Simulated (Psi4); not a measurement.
# GaSiH4OF (SMILES [F][GaH][O][SiH3]): wB97X/6-31G(d) (spherical functions)

What is the vertical ionisation energy of GaSiH4OF at wB97X/6-31G* (spherical functions)? 

The calculation is run with Psi4 1.11.

1 further run of the same task is left out (set aside as unsound or not needed).

**1. The system as given**

The species is GaSiH4OF (8 atoms), meant as a singlet with charge 0. As SMILES, `[F][GaH][O][SiH3]`. Geometry: relaxed at PBE0-D4/def2-TZVP. This is one conformer, not always the lowest.

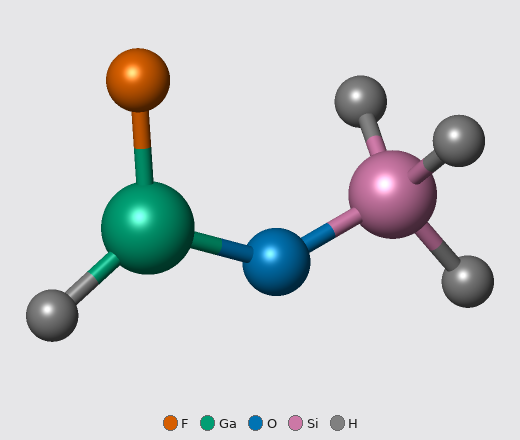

The structure, seen from a chosen angle (fluorine orange, gallium teal, oxygen blue, silicon pink, hydrogen grey).

**2. The energy at wB97X/6-31G(d) (spherical functions)**

Input file fgah4osi.py:

```python
import psi4

psi4.set_memory('2200 MB')
psi4.set_num_threads(1)
psi4.set_output_file('fgah4osi.out', False)

geom = psi4.geometry("""
F      1.61968426     2.78167686     3.48881237
Ga     2.50180842     2.30584382     0.33542639
O      0.60886976     0.04686521    -1.21698362
Si    -1.80053105    -1.78730297    -0.56521708
H      4.71127620     3.74959458    -0.87513217
H     -2.43302239    -3.24503770    -2.87843083
H     -1.16898458    -3.57970820     1.50592275
H     -4.03891165    -0.27174262     0.20560220
units bohr
symmetry c1
no_reorient
no_com
""")

options = {'basis': '6-31G*', 'puream': True, 'e_convergence': 1e-09, 'd_convergence': 1e-08, 'scf_type': 'pk', 'dft_radial_points': 99, 'dft_spherical_points': 590}
psi4.set_options(options)

e, wfn = psi4.energy('WB97X', return_wfn=True)
psi4.oeprop(wfn, 'LOWDIN_CHARGES', 'MAYER_INDICES', 'WIBERG_LOWDIN_INDICES')
print('E =', round(e, 9))
```

Started as:

```bash
python fgah4osi.py
```

fgah4osi.out:

```text
[...]
  Running in c1 symmetry.
[...]
  Nuclear repulsion =  350.543607697449147
[...]
  Multiplicity = 1
[...]
  Nalpha       = 33
  Nbeta        = 33
[...]
    Number of basis functions: 86
[...]
   @RKS iter   1: -2389.87961835686338   -2.46199e+00   3.36808e-02 DIIS/ADIIS
[...]
   @RKS iter  13: -2391.60731160772002   -6.36646e-12   3.59943e-09 DIIS
[...]
    Orbital Energies [Eh]
    ---------------------
    Doubly Occupied:
       1A   -372.413355     2A    -66.135063     3A    -46.010248
       4A    -40.769357     5A    -40.764151     6A    -40.763967
       7A    -24.707995     8A    -19.209529     9A     -5.662029
      10A     -5.394419    11A     -3.954441    12A     -3.943867
      13A     -3.942647    14A     -3.751527    15A     -3.748972
      16A     -3.748930    17A     -1.249193    18A     -1.108649
      19A     -0.989410    20A     -0.989288    21A     -0.987604
      22A     -0.982968    23A     -0.971847    24A     -0.669048
      25A     -0.591314    26A     -0.523665    27A     -0.515034
      28A     -0.499915    29A     -0.481945    30A     -0.476608
      31A     -0.457470    32A     -0.409906    33A     -0.408428
[...]
  @RKS Final Energy: -2391.60731160772002
   => Energetics <=
    Nuclear Repulsion Energy =            350.5436076974491471
    One-Electron Energy =               -4028.8860224889981509
    Two-Electron Energy =                1376.4530616278750585
    DFT Exchange-Correlation Energy =     -89.7179584440463884
    Empirical Dispersion Energy =           0.0000000000000000
    VV10 Nonlocal Energy =                  0.0000000000000000
    Total Energy =                      -2391.6073116077204759
[...]
 Multipole Moments:
 ------------------------------------------------------------------------------------
     Multipole            Electronic (a.u.)      Nuclear  (a.u.)        Total (a.u.)
 ------------------------------------------------------------------------------------
 L = 1.  Multiply by 2.5417464519 to convert [e a0] to [Debye]
 Dipole X            :        -68.4624515           68.8671003            0.4046489
 Dipole Y            :        -68.3426049           68.5220363            0.1794314
 Dipole Z            :        -22.5456421           22.1065833           -0.4390588
 Magnitude           :                                                    0.6234652
[...]
```

Standard output:

```text
E = -2391.607311608
```

Run time: 25 s. Hardware: 1 thread of Intel Xeon Platinum 8259CL at 2.50GHz (Skylake/Cascade Lake), shared host; peak memory 1.2 GiB.

**3. The doublet cation at the same level**

Input file fgah4osi.json:

```json
{
  "schema_name": "qcschema_input",
  "schema_version": 1,
  "molecule": {
    "schema_name": "qcschema_molecule",
    "schema_version": 2,
    "symbols": ["F", "Ga", "O", "Si", "H", "H", "H", "H"],
    "geometry": [1.61968426, 2.78167686, 3.48881237, 2.50180842, 2.30584382, 0.33542639, 0.60886976, 0.04686521, -1.21698362, -1.80053105, -1.78730297, -0.56521708, 4.7112762, 3.74959458, -0.87513217, -2.43302239, -3.2450377, -2.87843083, -1.16898458, -3.5797082, 1.50592275, -4.03891165, -0.27174262, 0.2056022],
    "molecular_charge": 1,
    "molecular_multiplicity": 2,
    "fix_symmetry": "c1"
  },
  "driver": "energy",
  "model": {
    "method": "wb97x",
    "basis": "6-31G*"
  },
  "keywords": {
    "reference": "uks",
    "puream": true,
    "e_convergence": 1e-09,
    "d_convergence": 1e-08,
    "scf_type": "pk",
    "dft_radial_points": 99,
    "dft_spherical_points": 590,
    "maxiter": 100,
    "scf_properties": ["MULLIKEN_CHARGES", "DIPOLE", "WIBERG_LOWDIN_INDICES"]
  }
}
```

Started as:

```bash
psi4 --qcschema fgah4osi.json -n 1 --memory 2200MB
```

stdout:

```text
[...]
  Running in c1 symmetry.
[...]
  Nuclear repulsion =  350.543607697449147
[...]
  Multiplicity = 2
[...]
  Nalpha       = 33
  Nbeta        = 32
[...]
    Number of basis functions: 86
[...]
   @UKS iter   1: -2389.44190106748374   -2.02427e+00   3.36829e-02 ADIIS/DIIS
[...]
   @UKS iter  25: -2391.19507637297465   -4.54747e-12   5.77115e-09 DIIS
[...]
   @S^2 Observed:                7.623281579E-01
[...]
    Orbital Energies [Eh]
    ---------------------
    Alpha Occupied:
       1A   -372.618317     2A    -66.385931     3A    -46.215138
       4A    -40.974194     5A    -40.969433     6A    -40.968477
       7A    -24.889344     8A    -19.533139     9A     -5.866893
      10A     -5.649487    11A     -4.158769    12A     -4.150393
      13A     -4.145871    14A     -4.006891    15A     -4.005355
      16A     -4.001551    17A     -1.428747    18A     -1.418614
      19A     -1.195660    20A     -1.194980    21A     -1.190590
      22A     -1.190008    23A     -1.180301    24A     -0.937550
      25A     -0.839500    26A     -0.808097    27A     -0.772508
      28A     -0.731534    29A     -0.709667    30A     -0.672162
      31A     -0.665032    32A     -0.658600    33A     -0.638137
[...]
  @UKS Final Energy: -2391.19507637297465
   => Energetics <=
    Nuclear Repulsion Energy =            350.5436076974491471
    One-Electron Energy =               -4014.0258141703047841
    Two-Electron Energy =                1361.8255579269000464
    DFT Exchange-Correlation Energy =     -89.5384278270188076
    Empirical Dispersion Energy =           0.0000000000000000
    VV10 Nonlocal Energy =                  0.0000000000000000
    Total Energy =                      -2391.1950763729741993
[...]
 Multipole Moments:
 ------------------------------------------------------------------------------------
     Multipole            Electronic (a.u.)      Nuclear  (a.u.)        Total (a.u.)
 ------------------------------------------------------------------------------------
 L = 1.  Multiply by 2.5417464519 to convert [e a0] to [Debye]
 Dipole X            :          7.2809785           -8.6385001           -1.3575217
 Dipole Y            :          7.1875494           -8.7550531           -1.5675037
 Dipole Z            :          2.2097745           -3.1736654           -0.9638910
 Magnitude           :                                                    2.2867048
[...]
  Mulliken Charges: (a.u.)
   Center  Symbol    Alpha    Beta     Spin     Total
       1     F     4.69835  4.68763  0.01072 -0.38599
       2    GA    15.11031 15.11857 -0.00826  0.77112
       3     O     4.51094  3.92710  0.58383 -0.43804
       4    SI     6.65616  6.70146 -0.04531  0.64238
       5     H     0.39769  0.40082 -0.00314  0.20149
       6     H     0.49162  0.49776 -0.00613  0.01062
       7     H     0.56833  0.33118  0.23715  0.10049
       8     H     0.56660  0.33547  0.23113  0.09793
   Total alpha = 33.00000, Total beta = 32.00000, Total charge =  1.00000
[...]
```

The result, in JSON:

```text
{
 "driver": "energy",
 "model": {
  "method": "wb97x",
  "basis": "6-31G*"
 },
 "success": true,
 "return_result": -2391.1950763729747,
 "properties": {
  "calcinfo_nbasis": 86,
  "calcinfo_nmo": 86,
  "calcinfo_nalpha": 33,
  "calcinfo_nbeta": 32,
  "calcinfo_natom": 8,
  "nuclear_repulsion_energy": 350.54360769744915,
  "return_energy": -2391.1950763729747,
  "scf_one_electron_energy": -4014.025814170305,
  "scf_two_electron_energy": 1361.8255579269,
  "scf_xc_energy": -89.53842782701881,
  "scf_dipole_moment": [-1.357521675760207, -1.5675036798720168, -0.9638909512575475],
  "scf_total_energy": -2391.1950763729747,
  "scf_iterations": 25
 }
}
```

Wall time 55 s (1 thread of Intel Xeon Platinum 8259CL at 2.50GHz (Skylake/Cascade Lake), shared host); peak memory 1.2 GiB.

**4. Results**

Level: wB97X/6-31G* (spherical functions).

| quantity | value |
| --- | --- |
| singlet GaSiH4OF: total energy | -2391.60731 Eh |
| singlet GaSiH4OF: dipole moment | 1.58 D |
| singlet GaSiH4OF: HOMO energy | -11.11 eV |
| singlet GaSiH4OF: LUMO energy | 0.89 eV |
| singlet GaSiH4OF: HOMO–LUMO gap | 12.01 eV |
| doublet cation: total energy | -2391.19508 Eh |
| doublet cation: HOMO energy (highest over α and β) | -17.34 eV |
| doublet cation: LUMO energy (lowest over α and β) | -11.32 eV |
| doublet cation: ⟨S²⟩ | 0.762 |
| vertical ionisation energy (to the doublet cation) | 11.217 eV |

**Reading.** The vertical ionisation energy comes to 11.22 eV (259 kcal/mol). −ε(HOMO) before ionisation, 11.11 eV, is 0.10 eV below this ionisation energy. Mulliken charges (doublet cation) run from -0.44 on O3 to +0.77 on Ga2; they depend strongly on the basis.
